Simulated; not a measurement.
Geometry relaxation, with input and output: CH5FNSi

CH5FNSi, multiplicity 2, computed with r2SCAN/def2-SVP, UKS.

Figures and captions count atoms from 1; the log counts them from 0 in places.

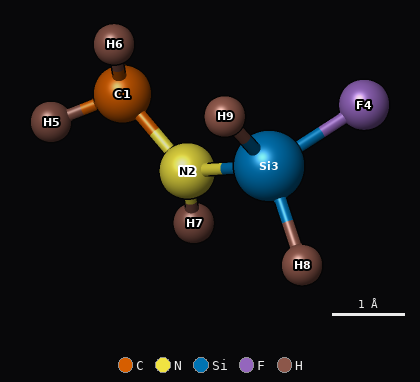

**Figure 1.** The starting structure (ball-and-stick view, seen at a tilt; atoms are numbered from 1 in the order of the input). Bond lengths as drawn: C–H 1.09 Å, C–N 1.45 Å, F–Si 1.61 Å, H–N 1.01 Å, H–Si 1.48 Å and N–Si 1.69 Å.

**Input**
```yaml
crystal:
  periodic: [false, false, false]
  atoms:
    - {symbol: C, position_ang: [-0.849800, 0.857200, -0.709100]}
    - {symbol: "N", position_ang: [-0.509200, -0.078400, 0.343000]}
    - {symbol: Si, position_ang: [1.025800, -0.740400, 0.610900]}
    - {symbol: F, position_ang: [1.444900, -1.904300, -0.413400]}
    - {symbol: H, position_ang: [-1.532000, 1.630300, -0.344200]}
    - {symbol: H, position_ang: [0.055800, 1.360600, -1.055300]}
    - {symbol: H, position_ang: [-1.307300, -0.518400, 0.772500]}
    - {symbol: H, position_ang: [1.028500, -1.356200, 1.956800]}
    - {symbol: H, position_ang: [2.036700, 0.324700, 0.419600]}
basis:
  gaussian:
    orbitals: def2-SVP
magnetization:
  spin_polarized: true
  initial_magnetization: 1
hamiltonian:
  xc: r2scan
relax: {}
```

Hardware: 1 thread of Arm Neoverse V1, 24 GiB of memory available, shared host.

Launched with:
```bash
dft run in.yaml --threads 1 --pin off --max-ram 3480MiB --events-out events.jsonl --progress --plain --runs-dir runs
```

**Output**
```
The last accepted step is kept in runs//last_step.txt (removed where the run ends without a failure and the disk answers)
Functional definition: r2SCAN
  name "r2SCAN"
  parameter k0 = 0.174
  parameter k1 = 0.065
  parameter a1 = 4.9479
  exchange = r2scan_x(k0 = k0, k1 = k1, a1 = a1)
  correlation = r2scan_c
964 factors; their error is unknown
mean field evaluation 1: about -13187.7942 eV, gradient 3.7e1 eV
mean field evaluation 2: about -13179.9748 eV, gradient 5.6e1 eV
mean field evaluation 4: about -13193.3147 eV, gradient 3.3e0 eV
mean field evaluation 8: about -13193.3025 eV, gradient 1.8e-1 eV
mean field evaluation 16: about -13193.3026 eV, gradient 7.0e-5 eV
mean field -13193.30261233 eV, -484.8449282616 hartree, gradient 7.1e-5 eV, S^2 0.753607; 0 other end points of the search recorded, 0 dependent functions left out
the calculation of the forces begins
reference -13193.30262249 eV, -484.8449286348 hartree; 21, 20 occupied and 64, 65 virtual orbitals, 964 factors
relax step   1: F+E_penalty+E_count = -13193.30261233 eV  Δ(F+E_penalty+E_count) = +0.000e0 eV  max|allowed force component| = 2.228e0 eV/Å  Δτ_max = 0.0000 Å  (30 SCF iters, accepted)
these checks for a lower state are left out or cut short: starts, cluster_reference, orbital_swaps, neighbouring_geometries, increment
964 factors; their error is unknown
mean field -13193.52020710 eV, -484.8529247216 hartree, gradient 2.7e-5 eV, S^2 0.754295; 0 other end points of the search recorded, 0 dependent functions left out
the calculation of the forces begins
reference -13193.52021733 eV, -484.8529250976 hartree; 21, 20 occupied and 64, 65 virtual orbitals, 964 factors
relax step   2: F+E_penalty+E_count = -13193.52020710 eV  Δ(F+E_penalty+E_count) = -2.176e-1 eV  max|allowed force component| = 1.074e0 eV/Å  Δτ_max = 0.1936 Å  (32 SCF iters, accepted)
these checks for a lower state are left out or cut short: starts, cluster_reference, orbital_swaps, neighbouring_geometries, increment
964 factors; their error is unknown
mean field -13193.58860116 eV, -484.8554381571 hartree, gradient 1.2e-5 eV, S^2 0.754607; 0 other end points of the search recorded, 0 dependent functions left out
the calculation of the forces begins
reference -13193.58861134 eV, -484.8554385313 hartree; 21, 20 occupied and 64, 65 virtual orbitals, 964 factors
relax step   3: F+E_penalty+E_count = -13193.58860116 eV  Δ(F+E_penalty+E_count) = -6.839e-2 eV  max|allowed force component| = 5.796e-1 eV/Å  Δτ_max = 0.0743 Å  (34 SCF iters, accepted)
these checks for a lower state are left out or cut short: starts, cluster_reference, orbital_swaps, neighbouring_geometries, increment
964 factors; their error is unknown
mean field evaluation 32: about -13193.6519 eV, gradient 1.4e0 eV
mean field -13193.60397883 eV, -484.8560032762 hartree, gradient 2.7e-5 eV, S^2 0.754753; 0 other end points of the search recorded, 0 dependent functions left out
the calculation of the forces begins
reference -13193.60398899 eV, -484.8560036493 hartree; 21, 20 occupied and 64, 65 virtual orbitals, 964 factors
relax step   4: F+E_penalty+E_count = -13193.60397883 eV  Δ(F+E_penalty+E_count) = -1.538e-2 eV  max|allowed force component| = 1.164e-1 eV/Å  Δτ_max = 0.0385 Å  (34 SCF iters, accepted)
these checks for a lower state are left out or cut short: starts, cluster_reference, orbital_swaps, neighbouring_geometries, increment
964 factors; their error is unknown
mean field -13193.60616032 eV, -484.8560834442 hartree, gradient 1.5e-5 eV, S^2 0.754855; 0 other end points of the search recorded, 0 dependent functions left out
the calculation of the forces begins
reference -13193.60617045 eV, -484.8560838165 hartree; 21, 20 occupied and 64, 65 virtual orbitals, 964 factors
relax step   5: F+E_penalty+E_count = -13193.60616032 eV  Δ(F+E_penalty+E_count) = -2.181e-3 eV  max|allowed force component| = 4.482e-2 eV/Å  Δτ_max = 0.0718 Å  (34 SCF iters, accepted)
these checks for a lower state are left out or cut short: starts, cluster_reference, orbital_swaps, neighbouring_geometries, increment
964 factors; their error is unknown
mean field -13193.60662161 eV, -484.8561003963 hartree, gradient 2.3e-5 eV, S^2 0.754899; 0 other end points of the search recorded, 0 dependent functions left out
the calculation of the forces begins
reference -13193.60663174 eV, -484.8561007688 hartree; 21, 20 occupied and 64, 65 virtual orbitals, 964 factors
relax step   6: F+E_penalty+E_count = -13193.60662161 eV  Δ(F+E_penalty+E_count) = -4.613e-4 eV  max|allowed force component| = 1.800e-2 eV/Å  Δτ_max = 0.0086 Å  (34 SCF iters, accepted)
these checks for a lower state are left out or cut short: starts, cluster_reference, orbital_swaps, neighbouring_geometries, increment
964 factors; their error is unknown
mean field -13193.60670406 eV, -484.8561034265 hartree, gradient 1.3e-5 eV, S^2 0.754913; 0 other end points of the search recorded, 0 dependent functions left out
the calculation of the forces begins
reference -13193.60671420 eV, -484.8561037990 hartree; 21, 20 occupied and 64, 65 virtual orbitals, 964 factors
relax step   7: F+E_penalty+E_count = -13193.60670406 eV  Δ(F+E_penalty+E_count) = -8.246e-5 eV  max|allowed force component| = 2.133e-2 eV/Å  Δτ_max = 0.0082 Å  (28 SCF iters, accepted)
these checks for a lower state are left out or cut short: starts, cluster_reference, orbital_swaps, neighbouring_geometries, increment
964 factors; their error is unknown
mean field evaluation 64: about -13193.6067 eV, gradient 2.3e-5 eV
mean field -13193.60674417 eV, -484.8561049003 hartree, gradient 2.3e-5 eV, S^2 0.754922; 0 other end points of the search recorded, 0 dependent functions left out
the calculation of the forces begins
reference -13193.60675430 eV, -484.8561052728 hartree; 21, 20 occupied and 64, 65 virtual orbitals, 964 factors
relax step   8: F+E_penalty+E_count = -13193.60674417 eV  Δ(F+E_penalty+E_count) = -4.010e-5 eV  max|allowed force component| = 6.201e-3 eV/Å  Δτ_max = 0.0032 Å  (27 SCF iters, accepted)
```

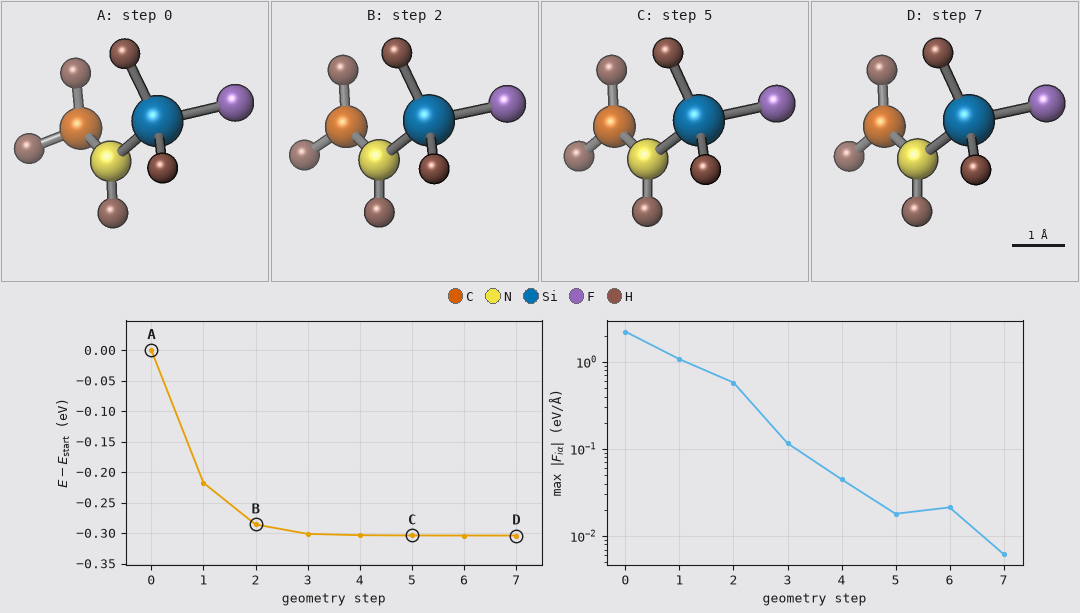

**Figure 2.** Frames of the relaxation (ball-and-stick view, seen at a tilt) above the curves, on which the letters mark them (the first geometry is step 0 here and step 1 in the log).

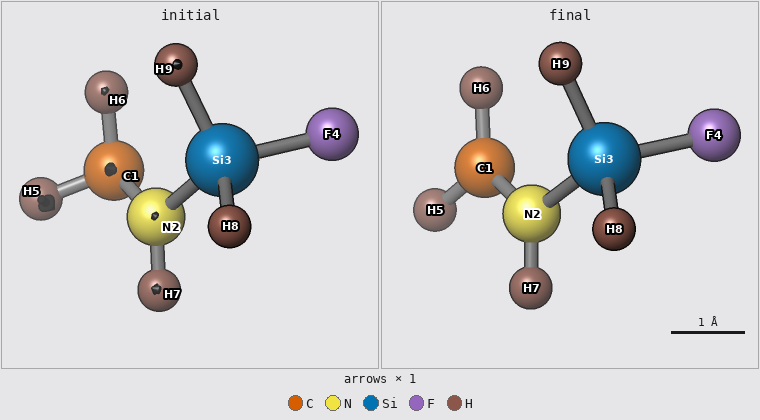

**Figure 3.** Before (left) and after (right) the relaxation, at one scale (ball-and-stick view, seen at a tilt). The black arrows give the displacements, at true length. The largest move after the best rigid fit is that of H5, 0.37 Å. By element the largest moves are H 0.37 Å, C 0.19 Å, N 0.08 Å, F 0.08 Å, Si 0.05 Å. Among the contacts that change: C1–N2 1.449 → 1.395 Å, N2–Si3 1.693 → 1.727 Å, Si3–F4 1.606 → 1.630 Å, N2–H7 1.007 → 1.017 Å. Among the angles that change: H5–C1–H6 107.3° → 120.5°, N2–C1–H6 109.4° → 118.0°, N2–C1–H5 111.2° → 118.8°. The energy falls by 0.304 eV in 7 geometry steps. The largest force component goes from 2.2 to 0.0062 eV/Å. (Atoms are counted from 1 in the order of the input.)

```
964 factors; their error is unknown
mean field -13193.60674417 eV, -484.8561049003 hartree, gradient 2.4e-5 eV, S^2 0.754922; 1 other end points of the search recorded, 0 dependent functions left out
the calculation of the forces begins
reference -13193.60675430 eV, -484.8561052728 hartree; 21, 20 occupied and 64, 65 virtual orbitals, 964 factors
Total energy: -13193.60675430 eV, -484.8561052728 hartree
Atom 0 at    -0.769257     0.968196    -0.569383 Å, force    -0.003559     0.001155     0.001052 eV/Å
Atom 1 at    -0.468334    -0.013082     0.374804 Å, force     0.006201     0.000827    -0.003135 eV/Å
Atom 2 at     1.065562    -0.766461     0.621830 Å, force    -0.001479    -0.001084    -0.003753 eV/Å
Atom 3 at     1.398077    -1.926231    -0.474359 Å, force    -0.000776     0.001185     0.001765 eV/Å
Atom 4 at    -1.755774     1.431762    -0.549322 Å, force     0.001662     0.000369    -0.000716 eV/Å
Atom 5 at     0.060668     1.452507    -1.086406 Å, force    -0.000931    -0.001391     0.000694 eV/Å
Atom 6 at    -1.277058    -0.407595     0.847671 Å, force    -0.002355    -0.001188     0.001281 eV/Å
Atom 7 at     1.015721    -1.425768     1.950225 Å, force     0.000060    -0.000932     0.001979 eV/Å
Atom 8 at     2.123795     0.261771     0.465740 Å, force     0.001177     0.001058     0.000832 eV/Å
Dipole moment:    -0.250595     0.176148     0.269554 e Å
```

**Trajectory as extended XYZ (Å, eV, eV/Å), 8 frames, from step=1 to step=8**
```
9
Properties=species:S:1:pos:R:3:forces:R:3 step=1 energy=-13193.30261
C    -0.8498    0.8572   -0.7091    1.0643  -0.1273   2.2283
N    -0.5092   -0.0784    0.3430   -0.9962   0.9803  -1.6416
Si    1.0258   -0.7404    0.6109    0.8205   0.1195   0.5216
F     1.4449   -1.9043   -0.4134    0.1389  -0.6353  -0.5666
H    -1.5320    1.6303   -0.3442   -0.8182  -0.1467  -0.3484
H     0.0558    1.3606   -1.0553    0.2322  -0.1925  -0.6381
H    -1.3073   -0.5184    0.7725   -0.4135  -0.1090   0.2875
H     1.0285   -1.3562    1.9568   -0.0509   0.0050   0.1258
H     2.0367    0.3247    0.4196    0.0229   0.1060   0.0315
9
Properties=species:S:1:pos:R:3:forces:R:3 step=2 energy=-13193.52021
C    -0.7923    0.9089   -0.6408   -0.5172   0.5337   1.0744
N    -0.4857   -0.0635    0.3545   -0.6328   0.7817  -0.8898
Si    1.0505   -0.7671    0.6122    0.4162   0.1456   0.3981
F     1.4321   -1.9436   -0.4289    0.0534  -0.3139  -0.2889
H    -1.6928    1.5725   -0.4352    0.8765  -0.8940  -0.3144
H     0.0782    1.4288   -1.0735   -0.1548  -0.2443   0.0004
H    -1.3006   -0.4783    0.7980   -0.0376   0.0171   0.0249
H     1.0337   -1.3783    1.9651   -0.0121  -0.0214   0.0013
H     2.0703    0.2958    0.4293    0.0084  -0.0045  -0.0062
9
Properties=species:S:1:pos:R:3:forces:R:3 step=3 energy=-13193.58860
C    -0.7755    0.9342   -0.5955   -0.4174   0.5796   0.0586
N    -0.4835   -0.0425    0.3578   -0.1832   0.0371  -0.0992
Si    1.0574   -0.7658    0.6133    0.1325   0.0755   0.2449
F     1.4197   -1.9439   -0.4436    0.0145  -0.1321  -0.1398
H    -1.7189    1.5146   -0.4738    0.5611  -0.4163  -0.1184
H     0.0805    1.4297   -1.0743   -0.1554  -0.1115   0.0552
H    -1.3029   -0.4501    0.8026    0.0539  -0.0054   0.0280
H     1.0305   -1.3906    1.9607   -0.0016  -0.0095  -0.0226
H     2.0861    0.2895    0.4336   -0.0045  -0.0173  -0.0068
9
Properties=species:S:1:pos:R:3:forces:R:3 step=4 energy=-13193.60398
C    -0.7728    0.9549   -0.5785    0.0017   0.1164  -0.0224
N    -0.4815   -0.0343    0.3607    0.0102  -0.0247  -0.0138
Si    1.0619   -0.7671    0.6194   -0.0326   0.0458   0.0452
F     1.4153   -1.9410   -0.4529   -0.0060  -0.0220  -0.0279
H    -1.7244    1.4864   -0.4994    0.0196  -0.0590  -0.0141
H     0.0691    1.4350   -1.0850   -0.0325  -0.0401   0.0248
H    -1.2979   -0.4366    0.8147    0.0339  -0.0027   0.0161
H     1.0288   -1.4059    1.9593   -0.0034   0.0003  -0.0138
H     2.0948    0.2836    0.4426    0.0092  -0.0140   0.0059
9
Properties=species:S:1:pos:R:3:forces:R:3 step=5 energy=-13193.60616
C    -0.7693    0.9625   -0.5752   -0.0018   0.0194   0.0079
N    -0.4699   -0.0204    0.3679   -0.0007   0.0448   0.0088
Si    1.0666   -0.7636    0.6219   -0.0249  -0.0379  -0.0085
F     1.3892   -1.9320   -0.4671    0.0386  -0.0088  -0.0142
H    -1.7508    1.4360   -0.5433   -0.0155  -0.0009  -0.0044
H     0.0637    1.4608   -1.0746    0.0001  -0.0162  -0.0011
H    -1.2784   -0.4161    0.8403   -0.0031  -0.0008  -0.0048
H     1.0195   -1.4176    1.9524    0.0078   0.0029   0.0192
H     2.1228    0.2655    0.4584   -0.0006  -0.0025  -0.0029
9
Properties=species:S:1:pos:R:3:forces:R:3 step=6 energy=-13193.60662
C    -0.7695    0.9671   -0.5716    0.0023  -0.0051   0.0124
N    -0.4698   -0.0161    0.3715    0.0013   0.0118   0.0056
Si    1.0647   -0.7667    0.6224    0.0089   0.0026  -0.0180
F     1.3939   -1.9289   -0.4721    0.0074  -0.0023   0.0081
H    -1.7538    1.4354   -0.5473   -0.0026  -0.0037   0.0005
H     0.0622    1.4559   -1.0814    0.0028  -0.0027  -0.0027
H    -1.2789   -0.4125    0.8422   -0.0081   0.0011   0.0003
H     1.0227   -1.4211    1.9535   -0.0135  -0.0050  -0.0014
H     2.1219    0.2621    0.4636    0.0016   0.0032  -0.0047
9
Properties=species:S:1:pos:R:3:forces:R:3 step=7 energy=-13193.60670
C    -0.7694    0.9674   -0.5700    0.0004   0.0028   0.0029
N    -0.4679   -0.0128    0.3753   -0.0168   0.0027  -0.0066
Si    1.0660   -0.7666    0.6209   -0.0040  -0.0039   0.0168
F     1.3973   -1.9277   -0.4741    0.0007   0.0041  -0.0014
H    -1.7563    1.4300   -0.5499    0.0011   0.0021  -0.0023
H     0.0607    1.4546   -1.0840    0.0000  -0.0003  -0.0023
H    -1.2783   -0.4066    0.8469    0.0213  -0.0034  -0.0007
H     1.0161   -1.4246    1.9501    0.0019  -0.0011  -0.0017
H     2.1251    0.2614    0.4657   -0.0046  -0.0032  -0.0046
9
Properties=species:S:1:pos:R:3:forces:R:3 step=8 energy=-13193.60674
C    -0.7693    0.9682   -0.5694   -0.0036   0.0012   0.0011
N    -0.4683   -0.0131    0.3748    0.0062   0.0008  -0.0031
Si    1.0656   -0.7665    0.6218   -0.0015  -0.0011  -0.0038
F     1.3981   -1.9262   -0.4744   -0.0008   0.0012   0.0018
H    -1.7558    1.4318   -0.5493    0.0017   0.0004  -0.0007
H     0.0607    1.4525   -1.0864   -0.0009  -0.0014   0.0007
H    -1.2771   -0.4076    0.8477   -0.0024  -0.0012   0.0013
H     1.0157   -1.4258    1.9502    0.0001  -0.0009   0.0020
H     2.1238    0.2618    0.4657    0.0012   0.0011   0.0008
```

**Key numbers**

- outcome: converged
- total energy: −484.856105 hartree
- basis functions: 85
- largest force: 0.007 eV/Å
- ⟨S²⟩: 0.755
- SCF solution under orbital rotations: stable
- dipole moment: 1.96 D
- wall time: 71 s
- peak memory: 0.21 GiB
